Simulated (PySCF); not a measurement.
# CH5GaO: spin–spin coupling calculation

CH5GaO, computed with B3LYP/pcJ-1 Ga:pcSseg-1 indirect spin-spin coupling, non-relativistic, gas phase (PySCF 2.14.0).

The geometry comes from this level: PBE0-D3(BJ)/def2-TZVPD.

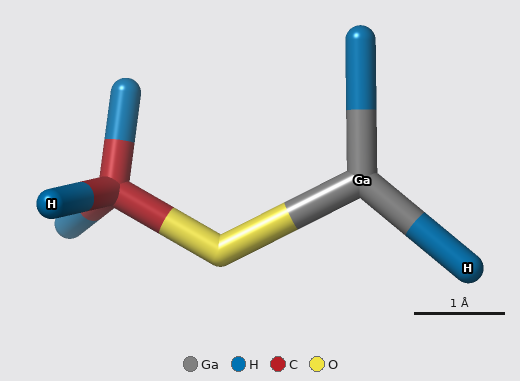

*The structure as given in the input (stick view, seen on its broad side). Sticks mark near contacts.*

Input:
```
{"job": {"kind": "j", "xc": "B3LYP", "basis": "pcJ-1"}, "charge": 0, "multiplicity": 1, "parts": [{"atoms": "0-3", "charge": 0, "multiplicity": 1}, {"atoms": "4-7", "charge": 0, "multiplicity": 1}]}
Ga     0.335287    -0.188281    -0.384586
H      0.065462    -1.718474    -0.198679
H     -0.008723     0.759248    -1.568195
H      1.109782     0.340933     3.001591
C      1.617399    -0.056742     2.115659
O      1.177670     0.614906     0.965341
H      1.432507    -1.139339     2.079760
H      2.693972     0.096919     2.248128
```

The first line tells a small driver script what to run in PySCF; the rest is the geometry in Å.

Hardware: 1 CPU thread, shared host.

Launch command:
```bash
OMP_NUM_THREADS=1 python <driver script> task.json out
```

Output:
```
coarse grid: 30136 points
cycle   1  E = -2040.8667687394  dE = -3.921e-01  |g| = 1.282e+00  |ddm| = 2.333e+00
cycle   2  E = -2039.6878167169  dE =  1.179e+00  |g| = 2.644e+00  |ddm| = 2.469e+00
cycle   3  E = -2040.9923737005  dE = -1.305e+00  |g| = 5.838e-01  |ddm| = 2.233e+00
cycle   4  E = -2041.0510648845  dE = -5.869e-02  |g| = 1.241e-01  |ddm| = 3.824e-01
cycle   5  E = -2041.0526443087  dE = -1.579e-03  |g| = 3.023e-02  |ddm| = 1.083e-01
cycle   6  E = -2041.0528117821  dE = -1.675e-04  |g| = 1.143e-02  |ddm| = 2.776e-02
cycle   7  E = -2041.0528379239  dE = -2.614e-05  |g| = 2.127e-03  |ddm| = 6.752e-03
cycle   8  E = -2041.0528389133  dE = -9.894e-07  |g| = 1.889e-04  |ddm| = 1.854e-03
final grid: 62568 points
cycle   9  E = -2041.0529078984  dE = -1.725e-08  |g| = 1.851e-04  |ddm| = 5.052e-04
cycle  10  E = -2041.0529078935  dE =  4.855e-09  |g| = 2.521e-04  |ddm| = 2.440e-04
cycle  11  E = -2041.0529079053  dE = -1.178e-08  |g| = 5.234e-05  |ddm| = 1.457e-04
cycle  12  E = -2041.0529079058  dE = -4.802e-10  |g| = 1.007e-05  |ddm| = 4.035e-05
converged SCF energy = -2041.0529079058

Indirect spin-spin couplings (Hz)
  i      j    bonds     total        FC       PSO       DSO        SD
  1 H    2 H    2     84.708    90.087     1.587    -7.002     0.036
  1 H    3 H    4     -0.525    -0.257     0.768    -1.029    -0.006
  1 H    4 C    3      2.166     2.253     0.020    -0.078    -0.030
  1 H    5 O    2     -0.827    -1.986     0.621     0.494     0.044
  1 H    6 H    4      0.699    -0.197    -1.077     1.972    -0.000
  1 H    7 H    4     -0.532    -0.209     0.880    -1.195    -0.007
  2 H    3 H    4     -0.969     0.267     1.088    -2.327     0.002
  2 H    4 C    3      5.963     6.458     0.323    -0.850     0.033
  2 H    5 O    2    -22.157   -23.055     0.438     0.437     0.023
  2 H    6 H    4     -2.005     0.366     1.085    -3.468     0.012
  2 H    7 H    4     -0.649     0.524     1.072    -2.247     0.002
  3 H    4 C    1    146.560   145.257     0.336     0.794     0.173
  3 H    5 O    2     -7.478    -6.815    -0.787     0.029     0.094
  3 H    6 H    2    -10.583   -11.301     2.552    -2.155     0.322
  3 H    7 H    2    -11.498   -12.106     2.656    -2.390     0.342
  4 C    5 O    1     20.553    22.729    -0.539    -0.146    -1.491
  4 C    6 H    1    139.017   137.588     0.393     0.878     0.157
  4 C    7 H    1    147.405   146.110     0.329     0.792     0.175
  5 O    6 H    2     -2.203    -1.588    -0.706     0.047     0.044
  5 O    7 H    2     -8.154    -7.491    -0.789     0.027     0.099
  6 H    7 H    2    -10.553   -11.261     2.560    -2.172     0.319

== part 1 alone, relaxed ==
coarse grid: 14832 points
cycle   1  E = -1926.4121081532  dE = -6.906e-01  |g| = 1.007e+00  |ddm| = 1.678e+00
cycle   2  E = -1926.3673439804  dE =  4.476e-02  |g| = 1.187e+00  |ddm| = 8.910e-01
cycle   3  E = -1926.4817440808  dE = -1.144e-01  |g| = 6.179e-02  |ddm| = 5.548e-01
cycle   4  E = -1926.4820713786  dE = -3.273e-04  |g| = 2.380e-03  |ddm| = 2.621e-02
cycle   5  E = -1926.4820732754  dE = -1.897e-06  |g| = 6.902e-04  |ddm| = 3.814e-03
final grid: 29408 points
cycle   6  E = -1926.4820595290  dE =  1.390e-08  |g| = 1.075e-03  |ddm| = 1.450e-03
cycle   7  E = -1926.4820594249  dE =  1.040e-07  |g| = 1.620e-03  |ddm| = 1.339e-03
cycle   8  E = -1926.4820596450  dE = -2.200e-07  |g| = 4.754e-05  |ddm| = 6.744e-04
cycle   9  E = -1926.4820596455  dE = -5.280e-10  |g| = 6.045e-07  |ddm| = 6.223e-05
converged SCF energy = -1926.4820596455

Indirect spin-spin couplings (Hz)
  i      j    bonds     total        FC       PSO       DSO        SD
  1 H    2 H    2     42.966    47.239     1.394    -5.705     0.039
  1 H    3 H    2     42.984    47.260     1.394    -5.710     0.039
  2 H    3 H    2     42.967    47.238     1.393    -5.704     0.039

== part 2 alone, relaxed ==
coarse grid: 3416 points
cycle   1  E = -114.3726517857  dE =  2.195e-01  |g| = 7.574e-01  |ddm| = 1.511e+00
cycle   2  E = -113.8816729607  dE =  4.910e-01  |g| = 1.745e+00  |ddm| = 1.870e+00
cycle   3  E = -114.4821412770  dE = -6.005e-01  |g| = 5.121e-02  |ddm| = 1.476e+00
cycle   4  E = -114.4825123491  dE = -3.711e-04  |g| = 3.524e-02  |ddm| = 5.914e-02
cycle   5  E = -114.4827847927  dE = -2.724e-04  |g| = 6.839e-03  |ddm| = 2.284e-02
cycle   6  E = -114.4827937999  dE = -9.007e-06  |g| = 1.346e-03  |ddm| = 5.534e-03
final grid: 33160 points
cycle   7  E = -114.5083681444  dE = -4.823e-05  |g| = 6.352e-03  |ddm| = 6.379e-03
cycle   8  E = -114.5083438996  dE =  2.424e-05  |g| = 1.311e-02  |ddm| = 8.591e-03
cycle   9  E = -114.5083747109  dE = -3.081e-05  |g| = 8.106e-04  |ddm| = 6.750e-03
cycle  10  E = -114.5083748290  dE = -1.181e-07  |g| = 2.619e-04  |ddm| = 7.951e-04
cycle  11  E = -114.5083748440  dE = -1.509e-08  |g| = 1.891e-05  |ddm| = 1.868e-04
cycle  12  E = -114.5083748441  dE = -7.839e-11  |g| = 1.498e-06  |ddm| = 1.839e-05
converged SCF energy = -114.5083748441

Indirect spin-spin couplings (Hz)
  i      j    bonds     total        FC       PSO       DSO        SD
  0 C    1 O    1     32.357    12.068    22.939     0.000    -2.651
  0 C    2 H    1    181.212   180.932    -0.823     0.657     0.446
  0 C    3 H    1    180.961   180.679    -0.818     0.657     0.444
  1 O    2 H    2     -2.576    -5.772     3.498     0.501    -0.803
  1 O    3 H    2     -2.602    -5.796     3.502     0.500    -0.808
  2 H    3 H    2     43.811    43.595     3.344    -3.387     0.259
```

Results in brief:

```json
{"quantity": "outcome", "value": "converged"}
{"quantity": "total energy", "value": "−2041.052908 hartree"}
{"quantity": "HOMO", "value": "−7.64 eV"}
{"quantity": "LUMO", "value": "−1.47 eV"}
{"quantity": "dipole moment", "value": "1.17 D"}
{"quantity": "wall time", "value": "37 s"}
{"quantity": "peak memory", "value": "0.85 GiB"}
```

Notes:

Spin–orbit coupling is left out, which matters for the heavy atoms.

Hardware: one thread of Arm Neoverse N1. The machine was shared with other jobs.
